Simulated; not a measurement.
# OH on Fe(110): change of the work function

How does OH on the top site change the work function of Fe(110) as the layer fills?

Program: an electronic-structure code. Level of theory: plane-wave DFT, LDA, built-in PAW. Results are calculated unless marked as measured.

## 1. The structure

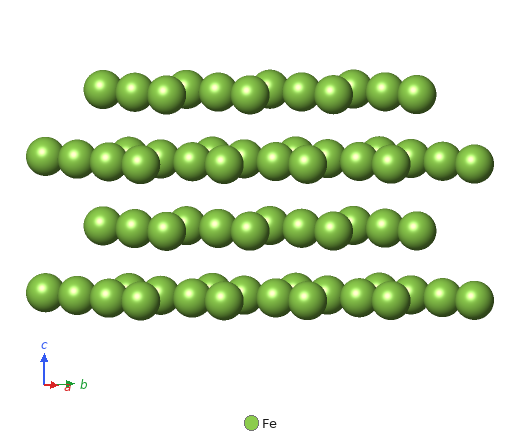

The cell as given, from the side, with the c axis up (iron green). 3×4×1 cells are drawn. Some periodic images of atoms are drawn too.

The cell holds 4 atoms: 4 Fe. Its edges and angles: a = 2.485 Å, b = 2.485 Å, c = 24.088 Å, α = 90.0°, β = 90.0°, γ = 70.5°. Vacuum lies along c.

## 2. The clean slab

The bare slab comes first, as the zero from which every change is counted. The two lowest layers are held at bulk places and the upper ones relax. The dipole correction removes the false field that a one-sided slab makes across the periodic vacuum, so each face gets a flat vacuum level of its own.

File input.yaml:

```yaml
crystal:
  lattice:
    - [2.029396462, -1.435, 0.0]
    - [2.029396462, 1.435, 0.0]
    - [0.0, 0.0, 24.088189386]
  atoms:
    - { symbol: Fe, position: [0.0, 0.0, 0.3736270857], spin: 2.5 }
    - { symbol: Fe, position: [0.5, 0.5, 0.4578756952], spin: 2.5 }
    - { symbol: Fe, position: [0.0, 0.0, 0.5421243048], spin: 2.5 }
    - { symbol: Fe, position: [0.5, 0.5, 0.6263729143], spin: 2.5 }
magnetization:
  spin_polarized: true
kpoints:
  mp_grid: { grid: [13, 13, 1] }
hamiltonian:
  xc: lda
scf:
  occupations: { method: fermi_dirac, width: 0.1 }
  convergence: { dr2_threshold: 1.0e-08 }
efield:
  axis: 3
  dipole_correction: true
  ramp_position: 0.97
  ramp_width: 0.06
relax:
  f_tol: 0.02
  max_steps: 60
  constraints: [{ sites: [0, 1] }]
output:
  write_potential: true
  write_density: true
  volumetric_format: npy
```

Started as:

```bash
$ dft run input.yaml --threads 4 --pin off --max-ram 12288MiB --backend cpu --events-out ev --progress --plain --runs-dir out
```

Numbers of over 12 decimals in the logs are rounded to 6 here.

What it wrote:

```text
Engine: dft, aarch64-unknown-linux-gnu
Pseudopotentials: kind: paw
Pseudopotential: Fe, paw, valence charge 16, recommended cutoff 420 eV (normal), Fe.paw
Functional definition: SPW92
  exchange = slater_x
  correlation = pw_c
Crystal: 4 atoms, lattice volume = 140.298 Å³
Basis set: ecut = 420 eV, 2715 PW (Γ)
Bands: 45, of which v1, the nominal top of the filled ones, is band 32 counted from 1 (31 counted from 0)
Symmetry: 4 space group operations
k-points: 49 of 169
Non-local potential: Fe, projectors of the file, l = 0: 3, l = 1: 2, l = 2: 3, l = 3: 1
PAW form: soft (Blöchl's): semilocal exchange-correlation on the pseudo side does not see the compensation charge
PAW frozen core: Fe, regenerated for the run's functional, and the local potential with it (the file was generated under x = pbe(κ = 0.804, μ = 0.219515), c = pbe(β = 0.066725))
PAW one-centre angular grid: Fe, 590 points (default); XC on 64 Gauss nodes
Initial density: superposition of atomic densities (neutral atoms: chi_scale 0, normalization atom)
Starting moments: Σ|m| = 10 μB on 4 of 4 sites
Initial wavefunctions: pseudopotential atomic-orbital guess
Functional: x = slater, c = lda
SCF iter   1: F=—  HF=-17676.837258 eV  |F-HF|=—  |Δ(HF+E_count)|=         —  Δρ=4.25e-2 (↑2.19e-2 ↓4.25e-2)  dr2=9.09e0  dr2_m=3.77e-1  M=9.508 μB ∫|m|=9.575 μB  β_m=1.00  ethr=3.10e-3  p=0.000 e·Å  D=4.69e-13 V/Å  ΔV_dip=-0.00 eV  dr2_dipole=1.18e-8  V_vac-E_F(+/−)=7.83/7.83 eV  ⟨swp⟩=11.6  Hψ=23829  notcnv=0  defer=47
Mixer restart at iter 1: flushing history
efield: sawtooth ramp at fractional position 0.9700 (set: `efield.ramp_position`, or a place that a band, a saddle search or an elastic batch's reference lends), width 0.0600; the density the first Hamiltonian is built on has a dipole p = 0.000 e·Å; the dipole correction subtracts the counter field D = 4.69e-13 V/Å, which shifts the + side's vacuum level by -0.00 eV against the − side's; the planar-averaged density in the ramp window peaks in size at 7.9e-6 e/Å³
preconditioner: auto → LDOS  [metal: Δε(μ)=0.005 eV  Ē_g=6.694 eV  σ=0.100 eV  W_gap=0.01  n_scr=18 (ndim 8)  ℏωp=17.7 eV  f_vac=0.593  D(μ)=5.29/eV (n_scr^D=20)]
spin=Collinear: LDOS preconditioning applied to the charge; magnetization (m = ρ↑ − ρ↓) channel mixes plain (no charge-response kernel on spin).
SCF iter   2: F=—  HF=-17675.070384 eV  |F-HF|=—  |Δ(HF+E_count)|=    1.77e0  Δρ=1.24e-2 (↑1.24e-2 ↓8.62e-3)  dr2=7.97e-1  dr2_m=7.98e-2  M=9.594 μB ∫|m|=9.767 μB  β_m=0.32  ethr=3.10e-3  p=-0.000 e·Å  D=-1.31e-5 V/Å  ΔV_dip=0.00 eV  dr2_dipole=1.16e-5  V_vac-E_F(+/−)=6.69/6.69 eV  ⟨swp⟩=3.2  Hψ=9423  notcnv=0  defer=173
density mixer auto → msr1: a metal under ldos (density of states about μ 3.08 of a free-electron gas's, 18 screened modes)
SCF iter   3: F=—  HF=-17676.032165 eV  |F-HF|=—  |Δ(HF+E_count)|=   9.62e-1  Δρ=6.44e-3 (↑6.44e-3 ↓4.88e-3)  dr2=1.33e-1  dr2_m=2.55e-2  M=9.571 μB ∫|m|=9.767 μB  β_m=0.46  ethr=1.25e-3  p=-0.000 e·Å  D=-7.43e-5 V/Å  ΔV_dip=0.00 eV  dr2_dipole=6.18e-8  V_vac-E_F(+/−)=6.07/6.07 eV  ⟨swp⟩=2.9  Hψ=7425  notcnv=0  defer=173
SCF iter   4: F=—  HF=-17676.915013 eV  |F-HF|=—  |Δ(HF+E_count)|=         —  Δρ=8.48e-3 (↑8.48e-3 ↓5.01e-3)  dr2=3.34e-2  dr2_m=5.47e-2  M=9.808 μB ∫|m|=10.020 μB  β_m=0.46  ethr=2.07e-4  p=-0.000 e·Å  D=-6.70e-5 V/Å  ΔV_dip=0.00 eV  dr2_dipole=4.92e-7  V_vac-E_F(+/−)=5.44/5.43 eV  ⟨swp⟩=3.4  Hψ=8821  notcnv=0  defer=175
SCF iter   5: F=—  HF=-17677.094333 eV  |F-HF|=—  |Δ(HF+E_count)|=   1.79e-1  Δρ=4.75e-3 (↑4.75e-3 ↓3.16e-3)  dr2=1.02e-2  dr2_m=1.84e-2  M=9.844 μB ∫|m|=10.055 μB  β_m=0.73  ethr=5.22e-5  p=-0.000 e·Å  D=-6.27e-5 V/Å  ΔV_dip=0.00 eV  dr2_dipole=2.96e-6  V_vac-E_F(+/−)=5.26/5.26 eV  ⟨swp⟩=3.0  Hψ=9357  notcnv=0  defer=188
SCF iter   6: F=—  HF=-17677.146829 eV  |F-HF|=—  |Δ(HF+E_count)|=   5.25e-2  Δρ=1.64e-3 (↑1.64e-3 ↓4.42e-4)  dr2=4.48e-3  dr2_m=1.10e-3  M=9.909 μB ∫|m|=10.121 μB  β_m=0.76  ethr=1.59e-5  p=0.000 e·Å  D=3.40e-5 V/Å  ΔV_dip=-0.00 eV  dr2_dipole=1.96e-6  V_vac-E_F(+/−)=5.13/5.13 eV  ⟨swp⟩=2.6  Hψ=8688  notcnv=0  defer=189
SCF iter   7: F=—  HF=-17677.145711 eV  |F-HF|=—  |Δ(HF+E_count)|=   1.12e-3  Δρ=1.48e-3 (↑1.48e-3 ↓4.23e-4)  dr2=3.11e-3  dr2_m=5.63e-4  M=9.879 μB ∫|m|=10.093 μB  β_m=0.60  ethr=7.00e-6  p=-0.000 e·Å  D=-3.35e-5 V/Å  ΔV_dip=0.00 eV  dr2_dipole=2.18e-6  V_vac-E_F(+/−)=5.09/5.08 eV  ⟨swp⟩=2.2  Hψ=8449  notcnv=0  defer=189
SCF iter   8: F=—  HF=-17677.145868 eV  |F-HF|=—  |Δ(HF+E_count)|=   1.58e-4  Δρ=6.58e-4 (↑6.58e-4 ↓1.89e-4)  dr2=5.53e-4  dr2_m=1.18e-4  M=9.884 μB ∫|m|=10.098 μB  β_m=0.80  ethr=4.86e-6  p=-0.000 e·Å  D=-1.07e-5 V/Å  ΔV_dip=0.00 eV  dr2_dipole=2.37e-8  V_vac-E_F(+/−)=5.09/5.09 eV  ⟨swp⟩=2.1  Hψ=5646  notcnv=0  defer=187
SCF iter   9: F=—  HF=-17677.146022 eV  |F-HF|=—  |Δ(HF+E_count)|=   1.53e-4  Δρ=1.74e-4 (↑1.74e-4 ↓5.02e-5)  dr2=5.36e-5  dr2_m=8.65e-6  M=9.886 μB ∫|m|=10.100 μB  β_m=0.74  ethr=8.64e-7  p=-0.000 e·Å  D=-1.59e-5 V/Å  ΔV_dip=0.00 eV  dr2_dipole=4.03e-7  V_vac-E_F(+/−)=5.09/5.09 eV  ⟨swp⟩=2.6  Hψ=7451  notcnv=0  defer=186
SCF iter  10: F=—  HF=-17677.146032 eV  |F-HF|=—  |Δ(HF+E_count)|=   1.06e-5  Δρ=4.53e-5 (↑4.53e-5 ↓2.14e-5)  dr2=6.93e-6  dr2_m=4.52e-7  M=9.887 μB ∫|m|=10.101 μB  β_m=0.63  ethr=8.37e-8  p=0.000 e·Å  D=5.67e-6 V/Å  ΔV_dip=-0.00 eV  dr2_dipole=1.84e-8  V_vac-E_F(+/−)=5.09/5.09 eV  ⟨swp⟩=2.1  Hψ=6744  notcnv=0  defer=186
SCF iter  11: F=—  HF=-17677.146033 eV  |F-HF|=—  |Δ(HF+E_count)|=   3.20e-7  Δρ=2.86e-5 (↑2.86e-5 ↓1.39e-5)  dr2=1.91e-6  dr2_m=3.84e-7  M=9.888 μB ∫|m|=10.102 μB  β_m=0.54  ethr=1.08e-8  p=-0.000 e·Å  D=-5.44e-6 V/Å  ΔV_dip=0.00 eV  dr2_dipole=1.16e-7  V_vac-E_F(+/−)=5.09/5.09 eV  ⟨swp⟩=2.9  Hψ=8620  notcnv=0  defer=186
SCF iter  12: F=—  HF=-17677.146032 eV  |F-HF|=—  |Δ(HF+E_count)|=   3.93e-7  Δρ=7.63e-6 (↑4.19e-6 ↓7.63e-6)  dr2=3.47e-7  dr2_m=1.99e-8  M=9.887 μB ∫|m|=10.102 μB  β_m=0.63  ethr=2.98e-9  p=0.000 e·Å  D=1.56e-6 V/Å  ΔV_dip=-0.00 eV  dr2_dipole=7.98e-9  V_vac-E_F(+/−)=5.09/5.09 eV  ⟨swp⟩=2.0  Hψ=5871  notcnv=0  defer=186
SCF iter  13: F=—  HF=-17677.146032 eV  |F-HF|=—  |Δ(HF+E_count)|=   1.00e-7  Δρ=2.26e-6 (↑1.91e-6 ↓2.26e-6)  dr2=1.74e-8  dr2_m=9.72e-10  M=9.888 μB ∫|m|=10.102 μB  β_m=0.74  ethr=5.42e-10  p=0.000 e·Å  D=1.02e-7 V/Å  ΔV_dip=-0.00 eV  dr2_dipole=2.06e-10  V_vac-E_F(+/−)=5.09/5.09 eV  ⟨swp⟩=1.9  Hψ=5619  notcnv=0  defer=186
[...]
preconditioner: auto → LDOS  [metal: Δε(μ)=0.004 eV  Ē_g=6.400 eV  σ=0.100 eV  W_gap=0.01  n_scr=12 (ndim 8)  ℏωp=17.7 eV  f_vac=0.620  D(μ)=5.31/eV (n_scr^D=20)]
spin=Collinear: LDOS preconditioning applied to the charge; magnetization (m = ρ↑ − ρ↓) channel mixes plain (no charge-response kernel on spin).
SCF iter   2: F=—  HF=-17677.311372 eV  |F-HF|=—  |Δ(HF+E_count)|=   1.24e-4  Δρ=1.53e-4 (↑1.53e-4 ↓1.24e-4)  dr2=3.52e-4  dr2_m=3.66e-6  M=9.285 μB ∫|m|=9.470 μB  β_m=0.34  ethr=1.40e-6  p=0.002 e·Å  D=2.20e-3 V/Å  ΔV_dip=-0.05 eV  dr2_dipole=1.34e-4  V_vac-E_F(+/−)=5.04/5.09 eV  ⟨swp⟩=2.0  Hψ=6097  notcnv=0  defer=196
density mixer auto → msr1: a metal under ldos (density of states about μ 2.98 of a free-electron gas's, 18 screened modes)
SCF iter   3: F=—  HF=-17677.311363 eV  |F-HF|=—  |Δ(HF+E_count)|=   9.13e-6  Δρ=1.11e-4 (↑1.11e-4 ↓6.05e-5)  dr2=7.93e-5  dr2_m=4.49e-6  M=9.286 μB ∫|m|=9.471 μB  β_m=0.55  ethr=5.50e-7  p=0.002 e·Å  D=2.13e-3 V/Å  ΔV_dip=-0.05 eV  dr2_dipole=2.31e-5  V_vac-E_F(+/−)=5.04/5.09 eV  ⟨swp⟩=1.7  Hψ=4845  notcnv=0  defer=196
SCF iter   4: F=—  HF=-17677.311380 eV  |F-HF|=—  |Δ(HF+E_count)|=   1.69e-5  Δρ=1.05e-4 (↑1.05e-4 ↓4.89e-5)  dr2=2.47e-5  dr2_m=6.61e-6  M=9.284 μB ∫|m|=9.470 μB  β_m=0.50  ethr=1.24e-7  p=0.002 e·Å  D=2.21e-3 V/Å  ΔV_dip=-0.05 eV  dr2_dipole=5.80e-6  V_vac-E_F(+/−)=5.04/5.09 eV  ⟨swp⟩=1.9  Hψ=5468  notcnv=0  defer=196
SCF iter   5: F=—  HF=-17677.311383 eV  |F-HF|=—  |Δ(HF+E_count)|=   2.59e-6  Δρ=2.18e-5 (↑2.18e-5 ↓1.79e-5)  dr2=1.43e-6  dr2_m=4.08e-7  M=9.284 μB ∫|m|=9.470 μB  β_m=0.54  ethr=3.85e-8  p=0.002 e·Å  D=2.21e-3 V/Å  ΔV_dip=-0.05 eV  dr2_dipole=1.37e-9  V_vac-E_F(+/−)=5.03/5.09 eV  ⟨swp⟩=2.1  Hψ=6182  notcnv=0  defer=196
SCF iter   6: F=—  HF=-17677.311384 eV  |F-HF|=—  |Δ(HF+E_count)|=   1.02e-6  Δρ=8.15e-6 (↑7.65e-6 ↓8.15e-6)  dr2=4.20e-7  dr2_m=5.65e-8  M=9.284 μB ∫|m|=9.470 μB  β_m=0.61  ethr=2.23e-9  p=0.002 e·Å  D=2.24e-3 V/Å  ΔV_dip=-0.05 eV  dr2_dipole=3.64e-8  V_vac-E_F(+/−)=5.03/5.09 eV  ⟨swp⟩=2.5  Hψ=7596  notcnv=0  defer=196
SCF iter   7: F=—  HF=-17677.311384 eV  |F-HF|=—  |Δ(HF+E_count)|=   5.25e-7  Δρ=7.31e-6 (↑7.31e-6 ↓3.87e-6)  dr2=9.21e-8  dr2_m=2.75e-8  M=9.284 μB ∫|m|=9.469 μB  β_m=0.58  ethr=6.57e-10  p=0.002 e·Å  D=2.25e-3 V/Å  ΔV_dip=-0.05 eV  dr2_dipole=9.54e-9  V_vac-E_F(+/−)=5.03/5.09 eV  ⟨swp⟩=2.0  Hψ=6165  notcnv=0  defer=196
SCF iter   8: F=—  HF=-17677.311384 eV  |F-HF|=—  |Δ(HF+E_count)|=   1.15e-7  Δρ=3.83e-6 (↑3.83e-6 ↓1.95e-6)  dr2=2.04e-8  dr2_m=7.47e-9  M=9.284 μB ∫|m|=9.469 μB  β_m=0.57  ethr=1.44e-10  p=0.002 e·Å  D=2.26e-3 V/Å  ΔV_dip=-0.05 eV  dr2_dipole=2.64e-11  V_vac-E_F(+/−)=5.03/5.09 eV  ⟨swp⟩=3.4  Hψ=9411  notcnv=0  defer=196
SCF iter   9: F=—  HF=-17677.311384 eV  |F-HF|=—  |Δ(HF+E_count)|=   2.55e-9  Δρ=2.03e-6 (↑2.03e-6 ↓1.16e-6)  dr2=3.96e-9  dr2_m=2.96e-9  M=9.284 μB ∫|m|=9.469 μB  β_m=0.79  ethr=3.18e-11  p=0.002 e·Å  D=2.27e-3 V/Å  ΔV_dip=-0.05 eV  dr2_dipole=6.52e-10  V_vac-E_F(+/−)=5.03/5.09 eV  ⟨swp⟩=2.3  Hψ=5979  notcnv=0  defer=196
SCF iter  10: F=—  HF=-17677.311384 eV  |F-HF|=—  |Δ(HF+E_count)|=   5.33e-9  Δρ=1.69e-6 (↑1.69e-6 ↓1.54e-6)  dr2=1.58e-8  dr2_m=2.46e-10  M=9.284 μB ∫|m|=9.469 μB  β_m=0.63  ethr=6.19e-12  p=0.002 e·Å  D=2.27e-3 V/Å  ΔV_dip=-0.05 eV  dr2_dipole=1.98e-9  V_vac-E_F(+/−)=5.03/5.09 eV  ⟨swp⟩=2.6  Hψ=7702  notcnv=0  defer=196
SCF iter  11: F=-17677.311384 eV  HF=-17677.311384 eV  |F-HF|=2.51e-9  |Δ(HF+E_count)|=   1.06e-9  Δρ=6.35e-7 (↑5.28e-7 ↓6.35e-7)  dr2=2.44e-9  dr2_m=1.00e-10  M=9.284 μB ∫|m|=9.469 μB  ethr=6.19e-12  p=0.002 e·Å  D=2.27e-3 V/Å  ΔV_dip=-0.05 eV  dr2_dipole=2.59e-10  V_vac-E_F(+/−)=5.03/5.09 eV  ⟨swp⟩=6.8  Hψ=26736  notcnv=0
SCF 4 converged in 11 iterations: F = -17677.311384 eV  dr2 = 2.44e-9
relax step   4: F+E_penalty+E_count = -17677.31138424 eV  Δ(F+E_penalty+E_count) = -1.468e-4 eV  max|allowed force component| = 2.695e-3 eV/Å  Δτ_max = 0.0075 Å  (11 SCF iters, accepted)
NSCF: frozen V_eff on 49 k-points
the band table was solved once a step of the walk had ended and its energy, with any forces and stress, was formed, with the checks that follow a solve (22993 applications of the Hamiltonian). They found nothing against the state; the energy, forces and stress were not computed again (output.eigenvalues in the input reference)
WARN: The output density's exchange-correlation potential varies sharply where the density is thin. Do not read a vacuum level from v_tot or v_xc, or from such a field of the output density. On a cell that repeats whose density bears no net charge and no dipole along the vacuum's axis use v_es (v_loc + v_h of the components); under efield.dipole_correction with no amplitude use v_es + v_field, which holds any externa [...]
SCF converged after 11 iterations
Magnetization: 9.2839 μB (36.6420 up, 27.3580 down)
Absolute magnetization: 9.4694 μB (∫|ρ↑−ρ↓|, with the PAW one-centre terms)
Spin contamination: 0.1151 ħ² per cell (⟨S²⟩ above its minimum at these occupations)
Per-site moments (μB) at R_I (Å): [(2.564622, 1.025266), (2.176360, 0.974819), (2.030190, 0.958534), (2.339763, 0.958534)]
Free energy (F): -17677.311384 eV
Harris-Foulkes:  -17677.311384 eV  (|F-HF|=2.51e-9)
Internal energy: -17677.140505 eV  (E = F + TS)
E sigma→0 (E₀):  -17677.225944 eV
Entropy (-TS):   -0.170880 eV (-42.720 meV/atom)
Fermi energy:    2.595477 eV
Dipole field:    D = 0.002242 V/Å  (p = 0.001738 e·Å, saw-weighted, corrected)
Work function:   Φ+ = 5.0317 eV   Φ− = 5.0857 eV
Levels:          The Fermi level and band energies are counted from a zero that moves with the ramp; work functions are not
--- Per-component energies (eV) ---
  E_band       = -1851.145615
  E_kinetic    = 1401.888341
  E_local      = -129878.771280  (includes V_loc(G=0)·N_el)
  E_nonlocal   = 896.714286
  E_hartree    = 63766.298223
  E_xc         = -465.039247
  E_vxc        = -601.816522  (∫ρ·V_xc dr)
  E_paw        = -5226.826375  (= ΣΔE_a)
  E_vpaw       = -1201.776692  (= ΣTr[D̂ρ^β])
  E_aug_tail   = 0.003172  (compensation charges beyond the density's cutoff)
  E_efield     = 0.000002  (sawtooth field / dipole correction)
  E_vefield    = 0.018125  (∫n·V_field dr)
  E_ewald      = 51826.986229
  E_core_change = 1.606143  (= ΣΔE_core)
  E_smearing   = -0.170880  (= −TS)
  E_closure    = 0.000000  (closes the sum)
  Σ components = -17677.311384   (vs F -17677.311384, Δ=0.00e0)
--- Forces (eV/Å), atoms counted from 1 ---
  atom   1  Fe     0.00000000     0.00000000     0.91377387
  atom   2  Fe     0.00000000     0.00000000    -0.91260436
  atom   3  Fe     0.00000000     0.00000000     0.00150573
  atom   4  Fe     0.00000000     0.00000000    -0.00269515
  max |Σ_I F_I| component: 1.99e-5 eV/Å
--- Band table (eV; the first three rows and the last of 98) ---
  k-point 0 ↑: bands = [... 28 lower, 0.9778, 1.3574, 1.4390, 1.5321, 1.5439, 1.5677, 1.6196, 1.6223, ... 9 higher]
  k-point 1 ↑: bands = [... 28 lower, 1.0880, 1.2026, 1.3120, 1.4214, 1.5006, 1.5392, 1.5889, 1.6507, ... 9 higher]
  k-point 2 ↑: bands = [... 28 lower, 0.9044, 1.0267, 1.2541, 1.2888, 1.4969, 1.5223, 1.5685, 1.6385, ... 9 higher]
  k-point 48 ↓: bands = [... 28 lower, 3.7362, 3.9390, 4.0151, 4.5426, 4.5720, 4.6179, 4.8353, 4.9677, ... 9 higher]
--- Relaxed structure (4 steps of the walk, 4 accepted, 0 SCFs on fresh bases) ---
  F+E_penalty+E_count = -17677.31138424 eV   max|allowed force component| = 2.695e-3 eV/Å
  atoms:
    - { symbol: Fe, position: [0.0, 0.0, 0.373627] }
    - { symbol: Fe, position: [0.5, 0.5, 0.457876] }
    - { symbol: Fe, position: [0.0, 0.0, 0.535824] }
    - { symbol: Fe, position: [0.5, 0.5, 0.611699] }
```

It took 1.9 min on 4 threads of Arm Neoverse V1, shared host; peak memory 0.72 GiB.

The steps of the relaxation:

| step | energy less that of the first step (eV) | largest force component (eV/Å) |
| --- | --- | --- |
| 1 | 0.0000 | 0.9123 |
| 2 | -0.1139 | 0.5711 |
| 3 | -0.1652 | 0.0416 |
| 4 | -0.1654 | 0.0027 |

The run keeps the 4 symmetry operations that it works with, so distortions that break them were not tested.

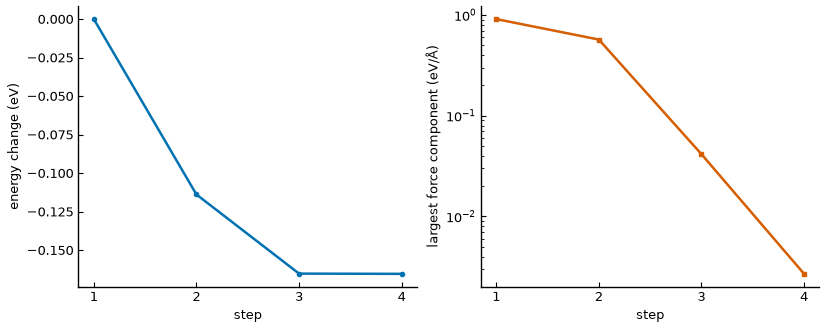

Energy and largest force along the relaxation.

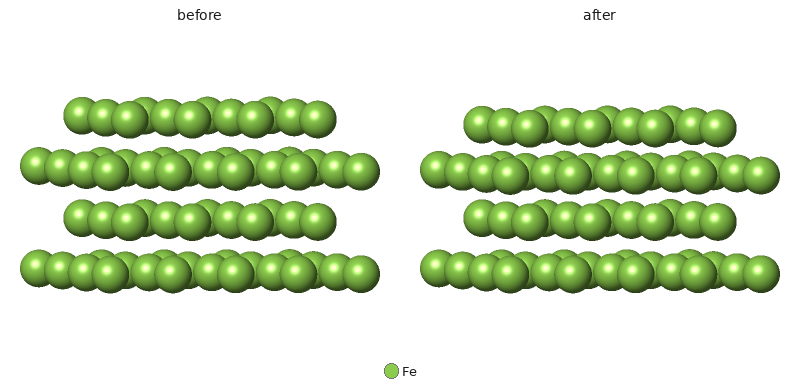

Before and after, at one scale.

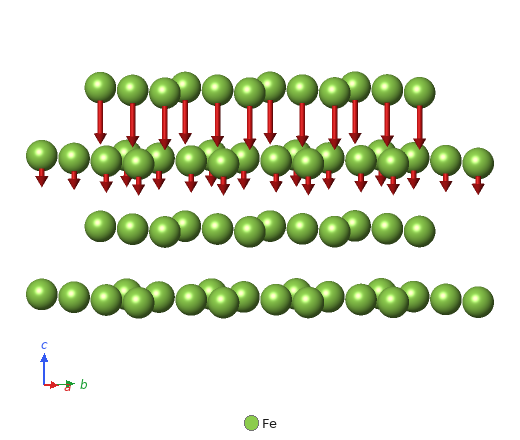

Displacements in the relaxation, exaggerated; the longest in the cell stands for 0.35 Å. 3×4×1 cells are drawn. Some periodic images of atoms are drawn too.

The atoms that moved most (Å):

| atom | dx | dy | dz | length |
| --- | --- | --- | --- | --- |
| Fe4 | 0.000 | 0.000 | -0.353 | 0.353 |
| Fe3 | 0.000 | 0.000 | -0.152 | 0.152 |

Final coordinates:

```cif
data_structure
_symmetry_space_group_name_H-M 'P 1'
_symmetry_Int_Tables_number 1
_cell_length_a 2.4855
_cell_length_b 2.4855
_cell_length_c 24.0882
_cell_angle_alpha 90.000
_cell_angle_beta 90.000
_cell_angle_gamma 70.529
_cell_volume 140.30
loop_
_atom_site_label
_atom_site_type_symbol
_atom_site_fract_x
_atom_site_fract_y
_atom_site_fract_z
_atom_site_occupancy
Fe1 Fe 0.00000 0.00000 0.37363 1
Fe2 Fe 0.50000 0.50000 0.45788 1
Fe3 Fe 0.00000 0.00000 0.53582 1
Fe4 Fe 0.50000 0.50000 0.61170 1
```

This step gave:

```yaml
energy_at_zero_smearing: -17677.2259 eV
total_moment: 9.284 μB
site_moments: 2.565, 2.176, 2.030, 2.340 μB
work_function_upper_face: 5.032 eV
work_function_lower_face: 5.086 eV
dipole_along_the_normal: 0.001738 e·Å
step_between_the_vacuum_levels: -0.05398 eV
```

Running mean over 2.029 Å of the planar mean; the ramp of the sawtooth is left out. The electron's electrostatic potential energy less the Fermi level by z:

| z (Å) | electron's electrostatic potential energy less the Fermi level (eV) |
| --- | --- |
| 3 | 5.09 |
| 4 | 5.09 |
| 5 | 5.08 |
| 6 | 5.02 |
| 7 | 4.26 |
| 8 | -2.90 |
| 9 | -9.21 |
| 10 | -9.31 |
| 11 | -9.52 |
| 12 | -10.9 |
| 13 | -9.99 |
| 14 | -11.3 |
| 15 | -8.81 |
| 16 | -0.0830 |
| 17 | 4.61 |
| 18 | 5.00 |
| 19 | 5.03 |
| 20 | 5.03 |
| 21 | 5.03 |

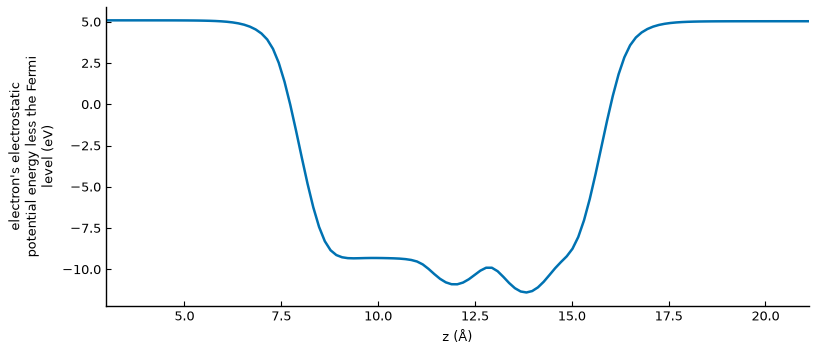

Electron's electrostatic potential energy less the Fermi level against z.

(Continued in part 2 of 7.)

[Logs are printed without paths, hosts, clocks, repeated set-up lines and the standing remarks that a program may print on its own settings, such as how far it seeks lower states.]

[Hosts, paths, dates, database ids (printed as entryN), source tags and the programs' standing remarks are cut or masked in the printed files.]

[Maps of the electrostatic potential energy from the program leave out the sawtooth potential of an applied field or a dipole correction, so their vacuum need not be flat; planar profiles and work functions include it.]
